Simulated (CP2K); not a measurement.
# C2H4NO (SMILES CC([NH])=O): a chain of runs

Aim: a structure relaxation (GFN2-xTB), then vibrational wavenumbers of C2H4NO. 

Program for the calculation: CP2K 2026.2.

3 further runs of the same task are left out: 2 that didn't finish, 1 set aside as unsound or not needed.

## Step 1: The structure to begin with

C2H4NO: 8 atoms, total charge 0, spin state doublet. As SMILES, `CC([NH])=O`. All atoms were displaced at random from a relaxed shape. The run starts from this shape.

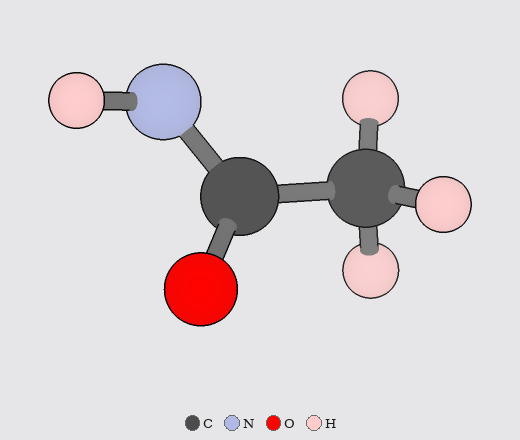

The structure, seen from a chosen angle (carbon dark grey, nitrogen light blue, oxygen red, hydrogen pink).

## Step 2: A geometry optimisation at GFN2-xTB (run 1)

Contents of qs.inp:

```
&force_eval
    method Quickstep
    &dft
        charge 0
        multiplicity 2
        unrestricted_kohn_sham T
        &qs
            method XTB
            eps_default 1.0E-10
            &xtb
                gfn_type TBLITE
                &tblite
                    method GFN2
                &end tblite
                check_atomic_charges F
            &end xtb
        &end qs
        &poisson
            periodic NONE
            poisson_solver ANALYTIC
        &end poisson
        &scf
            scf_guess ATOMIC
            eps_scf 1.0E-07
            max_scf 150
            added_mos 8
            &diagonalization
                algorithm STANDARD
            &end diagonalization
            &mixing
                method DIRECT_P_MIXING
                alpha 0.4
            &end mixing
            &smear ON
                method FERMI_DIRAC
                electronic_temperature [K] 300
            &end smear
        &end scf
        &print
            &moments
                periodic F
                reference COM
                max_moment 1
            &end moments
            &mulliken OFF
            &end mulliken
            &hirshfeld OFF
            &end hirshfeld
        &end print
    &end dft
    &subsys
        &cell
            abc [angstrom] 14 15.6 14.2
            periodic NONE
        &end cell
        &coord
            C      7.071229     9.082869     7.089263
            C      6.970009     7.662124     7.480106
            N      7.963575     7.078127     8.038054
            O      5.977305     6.830517     7.147277
            H      6.889463     9.232340     6.019198
            H      6.220909     9.609879     7.605768
            H      8.022695     9.435423     7.417952
            H      7.965865     5.990121     8.180801
        &end coord
    &end subsys
&end force_eval

&motion
    &geo_opt
        optimizer LBFGS
        max_iter 100
        max_force 1.0E-04
        rms_force 6.7E-05
    &end geo_opt
    &print
        &trajectory
            &each
                geo_opt 1
            &end each
        &end trajectory
        &forces ON
            &each
                geo_opt 1
            &end each
        &end forces
        &restart OFF
        &end restart
        &restart_history OFF
        &end restart_history
    &end print
&end motion

&global
    project qs
    run_type GEO_OPT
    print_level LOW
&end global
```

Launch:

```
$ OMP_NUM_THREADS=1 cp2k.psmp -i qs.inp > qs.out 2>&1
```

What it wrote:

```text
CP2K| version string:                                       CP2K version 2026.2
[...]
 GLOBAL| Method name                                                        CP2K
[...]
 GLOBAL| Run type                                                        GEO_OPT
[...]
                             - Atoms:                                          8
[...]
                             - Spherical basis functions:                     20
[...]
 Number of electrons:                                                         12
[...]
  *** SCF run converged in    21 steps ***
[...]
 ENERGY| Total FORCE_EVAL ( QS ) energy [hartree]            -13.213255598951402
[...]
 OPT| Step number                                                              1
[...]
 OPT| Total energy [hartree]                                      -13.2254400573
[...]
 OPT| Step number                                                             19
[...]
 OPT| Total energy [hartree]                                      -13.2278600748
[...]
 OPT| Step number                                                             20
[...]
 OPT| Total energy [hartree]                                      -13.2278603181
[...]
 ***                    GEOMETRY OPTIMIZATION COMPLETED                      ***
[...]
  *** SCF run converged in     2 steps ***
[...]
  Fermi energy:                                                -0.41044466829216
[...]
 TB_DIPOLE| Moment [Debye]          1.18438326       1.65078998       0.13350159
 TB_DIPOLE| Derivative [a.u.]       0.00000000       0.00000000       0.00000000
 ENERGY| Total FORCE_EVAL ( QS ) energy [hartree]            -13.227860318124943
[...]
```

Run time: 1.8 s. Hardware: 1 thread of AMD EPYC 9R45 (Zen 5), shared host; peak memory 0.19 GiB.

Steps, from the record of the run:

```tsv
step	energy from the first frame kept (eV)	largest force (eV/Å)
1	0.0000	2.0377
2	-0.0368	0.5736
3	-0.0462	0.4698
4	-0.0579	0.2221
5	-0.0595	0.2423
6	-0.0607	0.1256
7	-0.0623	0.1283
8	-0.0636	0.1089
9	-0.0642	0.2008
10	-0.0648	0.0585
11	-0.0651	0.0458
12	-0.0655	0.0675
13	-0.0656	0.0622
14	-0.0657	0.0281
15	-0.0658	0.0273
16	-0.0658	0.0182
17	-0.0658	0.0152
18	-0.0658	0.0233
19	-0.0659	0.0210
20	-0.0659	0.0037
21	-0.0659	0.0037
```

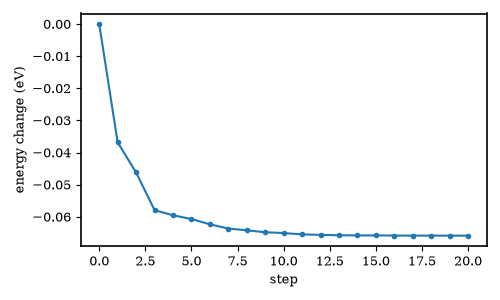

Energy along the run.

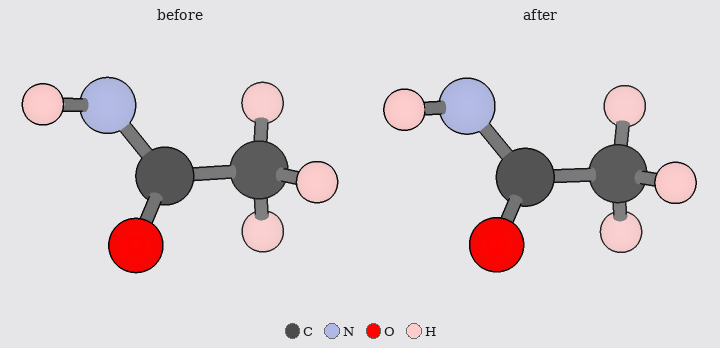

Before and after, at one scale.

After the run. Bond lengths: C1–C2 1.492 Å, C2–N3 1.297 Å, C2–O4 1.246 Å, C1–H5 1.088 Å, C1–H6 1.088 Å, C1–H7 1.085 Å, N3–H8 1.011 Å. Angles: C1–C2–N3 120.1°, C1–C2–O4 125.5°, N3–C2–O4 114.5°, C2–C1–H5 109.3°, C2–C1–H6 109.2°, C2–C1–H7 109.7°, C2–N3–H8 119.1°, H5–C1–H6 108.1°, H5–C1–H7 110.3°, H6–C1–H7 110.2°.

## Step 3: Vibrational wavenumbers at GFN2-xTB (run 2)

Contents of cp2k_ase.py:

```python
import numpy as np
from ase import Atoms
from ase.calculators.cp2k import CP2K
from ase.vibrations import Vibrations
from ase.thermochemistry import IdealGasThermo

atoms = Atoms(['C', 'C', 'N', 'O', 'H', 'H', 'H', 'H'],
              positions=[(7.044778, 9.074712, 7.103652),
                         (6.977958, 7.618067, 7.420206),
                         (7.978574, 7.033069, 8.001457),
                         (6.014027, 6.868112, 7.173600),
                         (6.904688, 9.217000, 6.034182),
                         (6.238996, 9.591308, 7.621078),
                         (8.004872, 9.473597, 7.413891),
                         (7.917158, 6.045535, 8.210353)])
atoms.set_cell([14.0, 15.5, 14.2])
atoms.center()
inp = """
&FORCE_EVAL
 METHOD QUICKSTEP
 &DFT
  MULTIPLICITY 2
  UKS T
  &QS
   METHOD XTB
   EPS_DEFAULT 1.0E-10
   &XTB
    GFN_TYPE TBLITE
    &TBLITE
     METHOD GFN2
    &END TBLITE
    CHECK_ATOMIC_CHARGES F
   &END XTB
  &END QS
  ! cluster boundary conditions
  &POISSON
   PERIODIC NONE
   POISSON_SOLVER ANALYTIC
  &END POISSON
  &SCF
   SCF_GUESS ATOMIC
   EPS_SCF 1.0E-08
   MAX_SCF 150
   ADDED_MOS 8
   &DIAGONALIZATION
    ALGORITHM STANDARD
   &END DIAGONALIZATION
   &MIXING
    METHOD DIRECT_P_MIXING
    ALPHA 0.4
   &END MIXING
   &SMEAR ON
    METHOD FERMI_DIRAC
    ELECTRONIC_TEMPERATURE [K] 300
   &END SMEAR
  &END SCF
  ! extra output
  &PRINT
   &MOMENTS
    PERIODIC F
    REFERENCE COM
    MAX_MOMENT 1
   &END MOMENTS
   &MULLIKEN OFF
   &END MULLIKEN
   &HIRSHFELD OFF
   &END HIRSHFELD
  &END PRINT
 &END DFT
 ! atoms, cell and kinds
 &SUBSYS
 &END SUBSYS
&END FORCE_EVAL
"""
calc = CP2K(command="cp2k.psmp -s", label="run", inp=inp, basis_set=None, basis_set_file=None, potential_file=None, pseudo_potential=None, xc=None, cutoff=None, max_scf=None, charge=None, uks=False,
            force_eval_method=None, print_level="LOW", poisson_solver=None, stress_tensor=False)
atoms.calc = calc
energy = atoms.get_potential_energy()
print(f"energy {energy:.6f} eV")
vib = Vibrations(atoms, delta=0.01)
vib.run()
vib.summary()
modes = vib.get_energies()[-18:]
thermo = IdealGasThermo(vib_energies=modes, potentialenergy=energy, atoms=atoms, geometry="nonlinear", symmetrynumber=1, spin=0.5, ignore_imag_modes=True)
thermo.get_gibbs_energy(temperature=298.15, pressure=101325.0)
```

Launch:

```
$ OMP_NUM_THREADS=1 python cp2k_ase.py
```

What it wrote:

```text
energy -359.948385 eV
---------------------
  #    meV     cm^-1
---------------------
  0    1.3i     10.8i
  1    0.9i      7.1i
  2    0.0i      0.3i
  3    0.0i      0.0i
  4    0.1       0.6
  5    0.6       5.0
  6    8.6      69.2
  7   48.5     390.9
  8   58.5     472.1
  9   62.2     501.7
 10   74.5     600.9
 11  111.5     899.0
 12  123.1     992.5
 13  125.1    1008.9
 14  128.5    1036.6
 15  169.2    1364.7
 16  178.3    1437.9
 17  178.4    1438.9
 18  186.1    1500.6
 19  188.6    1521.4
 20  375.8    3031.0
 21  376.7    3038.0
 22  380.9    3072.3
 23  424.0    3419.6
---------------------
Zero-point energy: 1.600 eV
Enthalpy components at T = 298.15 K:
===============================
Enthalpy components at T = 298.15 K:
===============================
E_pot               -359.948 eV
E_ZPE                  1.599 eV
Cv_trans (0->T)        0.039 eV
Cv_rot (0->T)          0.039 eV
Cv_vib (0->T)          0.053 eV
-------------------------------
U                   -358.220 eV
===============================
(C_v -> C_p)           0.026 eV
-------------------------------
H                   -358.194 eV
===============================

Entropy components at T = 298.15 K and P = 101325.0 Pa:
=================================================
{"":15s}{"S":13s}     {"T*S:13s}
S_trans (1 bar)    0.0016532 eV/K        0.493 eV
S_rot              0.0010278 eV/K        0.306 eV
S_elec             0.0000597 eV/K        0.018 eV
S_vib              0.0003246 eV/K        0.097 eV
S (1 bar -> P)    -0.0000011 eV/K       -0.000 eV
-------------------------------------------------
S                  0.0030643 eV/K        0.914 eV
=================================================

Free energy components at T = 298.15 K and P = 101325.0 Pa:
=======================
    H       -358.194 eV
 -T*S         -0.914 eV
-----------------------
    G       -359.107 eV
=======================
```

run.out (excerpt; [...] marks lines left out):

```text
CP2K| version string:                                       CP2K version 2026.2
[...]
 GLOBAL| Method name                                                        CP2K
[...]
 GLOBAL| Run type                                                   ENERGY_FORCE
[...]
 *** WARNING in qs_kind_types.F:2330 :: Information provided in the input ***
[... 108 lines left out ...]
  Electronic entropic energy:                                  -0.00001500405065
[...]
  Fermi energy:                                                -0.41041728469876
[...]
 TB_DIPOLE| Moment [Debye]          1.18424517       1.65576603       0.13740215
 TB_DIPOLE| Derivative [a.u.]       0.00000000       0.00000000       0.00000000
 ENERGY| Total FORCE_EVAL ( QS ) energy [hartree]            -13.227773617988307
[...]
 Number of electrons:                                                         12
[...]
```

It took 3.6 s on 1 thread of AMD EPYC 9R45 (Zen 5), shared host; peak memory 0.19 GiB.

## Step 4: Results

| quantity | value |
| --- | --- |
| run 1, GFN2-xTB: total energy at the end | -13.22786 Eh |
| run 1, GFN2-xTB: dipole moment (from atomic charges alone) | 2.04 D |
| run 2, GFN2-xTB: lowest harmonic wavenumber | 69 cm⁻¹ |
| run 2, GFN2-xTB: highest harmonic wavenumber | 3420 cm⁻¹ |
| run 2, GFN2-xTB: zero-point energy | 154.3 kJ/mol |
| run 2, GFN2-xTB: ideal-gas entropy at 298.15 K (symmetry number 1 as used) | 70.7 cal/(mol K) |

**Reading.** The dipole (run 1, GFN2-xTB) comes from point charges on the atoms alone, without atomic dipoles, so it is partial. The optimisation (run 1, GFN2-xTB) took 20 steps and changed the energy by -0.397 eV. All 18 modes (run 2, GFN2-xTB) are real, so the shape is a minimum at this level.
